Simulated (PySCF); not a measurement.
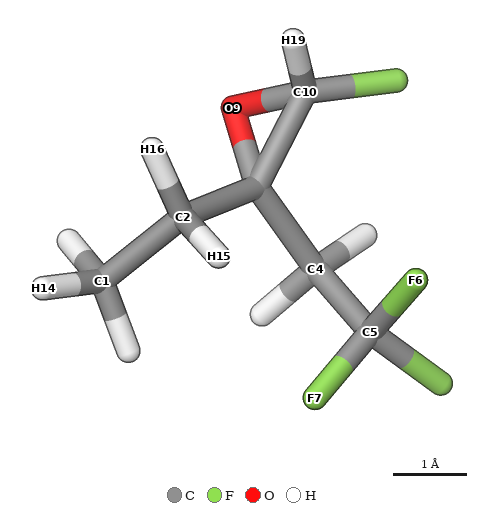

This is the input geometry for a relaxation of C6H8F4O. A stick model, seen at a tilt.

The start comes from GFN2-xTB. Its atoms were then displaced at random by about 0.01 Å.

Theory: PBE0-D3(BJ)/def2-SVP geometry optimisation, gas phase in PySCF 2.14.0, density-fitted response routines.

```xyz
19

C    -1.8119   -1.1837    0.4259
C    -1.1944    0.2150    0.5574
C    -0.1638    0.4715   -0.5183
C     1.0860   -0.4626   -0.5774
C     1.8546   -0.4612    0.7030
F     2.0064    0.7804    1.2202
F     1.3013   -1.1950    1.6834
F     3.1004   -0.9506    0.5261
O    -0.6391    0.8747   -1.7589
C     0.0238    1.8229   -1.0478
F     1.2279    2.1904   -1.5305
H    -1.1211   -1.9478    0.6675
H    -2.2254   -1.2886   -0.6022
H    -2.6879   -1.2363    1.1138
H    -0.7355    0.3150    1.5448
H    -1.9609    0.9991    0.4672
H     1.7158   -0.1404   -1.3875
H     0.7155   -1.4817   -0.7614
H    -0.5224    2.6860   -0.7045
```

> Predict the outcome.

F6 moves most after the best rigid fit: 0.20 Å. By element the largest moves are F 0.20 Å, C 0.06 Å, H 0.05 Å, O 0.02 Å. Some distances before and after: C3–O9 1.388 → 1.443 Å, C3–C4 1.561 → 1.511 Å, C1–H12 1.058 → 1.100 Å, C10–H19 1.078 → 1.098 Å. Bond angles that change, for instance: H12–C1–H13 112.7° → 108.4°, C3–C4–H18 106.9° → 110.8°, C5–C4–H17 110.1° → 107.4°. Over 7 geometry steps the energy falls by 20.9 kJ/mol.

History of the run:

| step | E − E(0), kJ/mol |
| --- | --- |
| 0 | 0.00 |
| 1 | -19.34 |
| 2 | -20.14 |
| 3 | -20.38 |
| 4 | -20.66 |
| 5 | -20.83 |
| 6 | -20.88 |
| 7 | -20.92 |

The structure at the end:

```xyz
19

C    -1.8400   -1.1671    0.4140
C    -1.2073    0.2095    0.5539
C    -0.1348    0.4853   -0.4720
C     1.0624   -0.4342   -0.5457
C     1.8931   -0.4579    0.7112
F     2.1904    0.7752    1.1306
F     1.2649   -1.0758    1.7234
F     3.0410   -1.1067    0.5101
O    -0.6294    0.8623   -1.7742
C     0.0148    1.8254   -1.0367
F     1.2078    2.2238   -1.5165
H    -1.1280   -1.9685    0.6594
H    -2.2053   -1.3287   -0.6120
H    -2.6965   -1.2731    1.0955
H    -0.7762    0.3348    1.5599
H    -1.9779    0.9878    0.4407
H     1.7153   -0.1060   -1.3637
H     0.7491   -1.4663   -0.7607
H    -0.5741    2.6872   -0.6967
```

The end point in the same view:

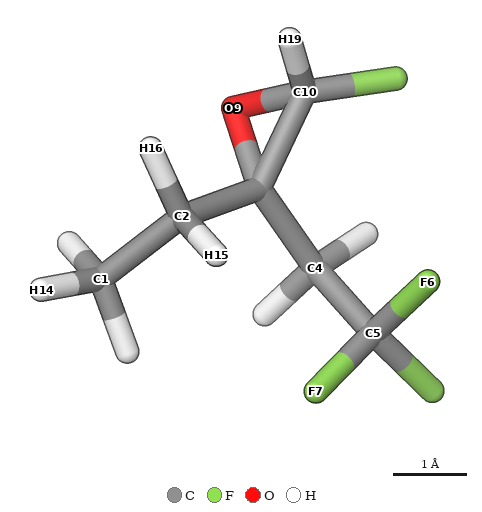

Run time: the PBE0-D3(BJ)/def2-SVP geometry optimisation behind this (19 atoms in its input) took 79 s of wall time on one thread of AMD EPYC 9R45, with a peak memory of 0.9 GiB. The host was shared with other jobs.
